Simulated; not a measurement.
**CsSc2: a trial structure relaxed**

Aim: relax a trial structure of CsSc2 and see where it ends.

Method: DFT PBE, scalar-relativistic, plane waves, PAW.

1 further run of the same task is left out (it didn't finish).

### Step 1. The structure to begin with

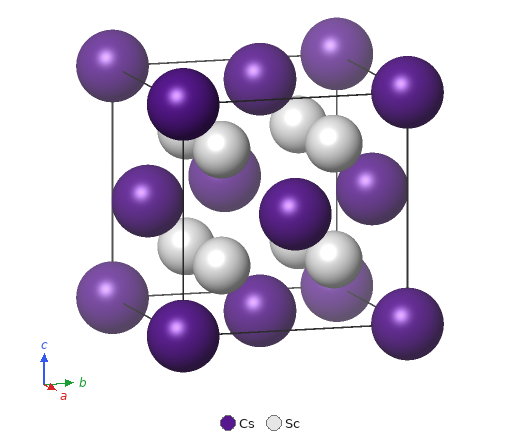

Start, viewed slightly off an axis; caesium purple, scandium white. Atoms on the faces are drawn again on the opposite ones. The cell drawn here is the conventional one.

Structure file:

```xyz
3
Lattice="0.0000 3.5032 3.5032 3.5032 0.0000 3.5032 3.5032 3.5032 0.0000" Properties=species:S:1:pos:R:3 pbc="T T T"
Cs    0.0000    0.0000    0.0000
Sc    1.7516    1.7516    1.7516
Sc    5.2548    5.2548    5.2548
```

Recipe of the guess: species swapped into a database cell of SrCl2 (Fm-3m, No. 225), with Cs on the Sr sites and Sc on the Cl sites. The dimensions are guesses.

### Step 2. The guess as it stands, on a coarse mesh

input.yaml

```yaml
crystal:
  lattice:
    - [0.0, 3.50321777, 3.50321777]
    - [3.50321777, 0.0, 3.50321777]
    - [3.50321777, 3.50321777, 0.0]
  atoms:
    - { symbol: Cs, position: [0.0, 0.0, 0.0] }
    - { symbol: Sc, position: [0.25, 0.25, 0.25] }
    - { symbol: Sc, position: [0.75, 0.75, 0.75] }
basis:
  ecutwfc: 420
kpoints:
  mp_grid: { grid: [4, 4, 4] }
hamiltonian:
  xc: pbe
scf:
  occupations: { method: gaussian, width: 0.1 }
  lower_state_search: "off"
output:
  forces: true
  stress: true
  eigenvalues: true
```

Started as:

```console
dft run input.yaml --threads 1 --pin off --max-ram 2048MiB --backend cpu --events-out ev --progress --plain --runs-dir out
```

What it wrote, cut to the lines that bear on the results:

```text
[...]
SCF converged after 6 iterations
Free energy (F): -9937.694962 eV
[...]
E sigma→0 (E₀):  -9937.683208 eV
Entropy (-TS):   -0.023508 eV (-7.836 meV/atom)
Fermi energy:    9.367702 eV
[...]
--- Forces (eV/Å), atoms counted from 1 ---
  atom   1  Cs    -0.00000000    -0.00000000    -0.00000000
  atom   2  Sc     0.00000000     0.00000000    -0.00000000
  atom   3  Sc     0.00000000    -0.00000000     0.00000000
[...]
--- Stress (GPa, compression-positive) ---
        3.844420       0.000000      -0.000000
        0.000000       3.844420       0.000000
       -0.000000       0.000000       3.844420
  P = ⅓ Tr σ = 3.8444 GPa (38.444 kbar)
--- Band table (eV; the first three rows and the last of 8) ---
  k-point 0: bands = ["-40.2992", "-40.2730", "-19.0059", "-19.0059", "-19.0059", "-18.9190", "-18.9190", "-18.9190", "-13.5917", "-0.7133", "-0.7133", "-0.7133", "6.3752", "8.5440", "8.5440", "10.6193", "10.6193", "10.6193", "10.8983", "10.8983"]
[...]
```

Run time: 1.1 s. Hardware: 1 thread of Arm Neoverse V2, shared host; peak memory 0.32 GiB.

From the probe: pressure 3.8 GPa, largest force 0.00 eV/Å, gap on this mesh none (metal). The coarse relaxation is skipped.

### Step 3. Spin check on a coarse mesh

input.yaml, as its differences from that of step 2:

```diff
@@ -7,4 +7,4 @@
     - { symbol: Cs, position: [0.0, 0.0, 0.0] }
-    - { symbol: Sc, position: [0.25, 0.25, 0.25] }
-    - { symbol: Sc, position: [0.75, 0.75, 0.75] }
+    - { symbol: Sc, position: [0.25, 0.25, 0.25], spin: 1.0 }
+    - { symbol: Sc, position: [0.75, 0.75, 0.75], spin: 1.0 }
 basis:
@@ -22 +22,4 @@
   eigenvalues: true
+  populations: true
+magnetization:
+  spin_polarized: true
```

Started as:

```console
dft run input.yaml --threads 1 --pin off --max-ram 2048MiB --backend cpu --events-out ev --progress --plain --runs-dir out
```

What it wrote, cut to the lines that bear on the results:

```text
[...]
SCF converged after 18 iterations
Magnetization: -0.0001 μB (15.5000 up, 15.5000 down)
Absolute magnetization: 0.0001 μB (∫|ρ↑−ρ↓|, with the PAW one-centre terms)
Spin contamination: 0.0000 ħ² per cell (⟨S²⟩ above its minimum at these occupations)
[...]
        3.844446       0.000000       0.000000
        0.000000       3.844446       0.000000
       -0.000000      -0.000000       3.844446
  P = ⅓ Tr σ = 3.8444 GPa (38.444 kbar)
--- Band table (eV; the first three rows and the last of 16) ---
[... band rows left out ...]
[...]
--- Löwdin populations: 3 sites ---
  site symbol       q [e]    m [muB]
     0     Cs      8.1262     0.0000
     1     Sc     11.0431    -0.0000
     2     Sc     11.0431    -0.0000
  spilling = 0.025408 (of n_electrons = 31.000000)
```

Wall time 4.8 s (1 thread of Arm Neoverse V2, shared host); peak memory 0.35 GiB.

By site:

```
atom  Löwdin electrons
 Cs1              8.13
 Sc2             11.04
 Sc3             11.04
```

The Löwdin counts miss 0.79 of the 31 electrons, which the atomic orbitals do not span, so they are no charges.

The same cell is solved with trial moments on Sc. The largest site moment that stays is 0.00 μB and the cell's total 0.00 μB. The workflow keeps spin only above 0.25 μB on a site, so the next run goes without spin.

(Continued in part 2 of 3.)
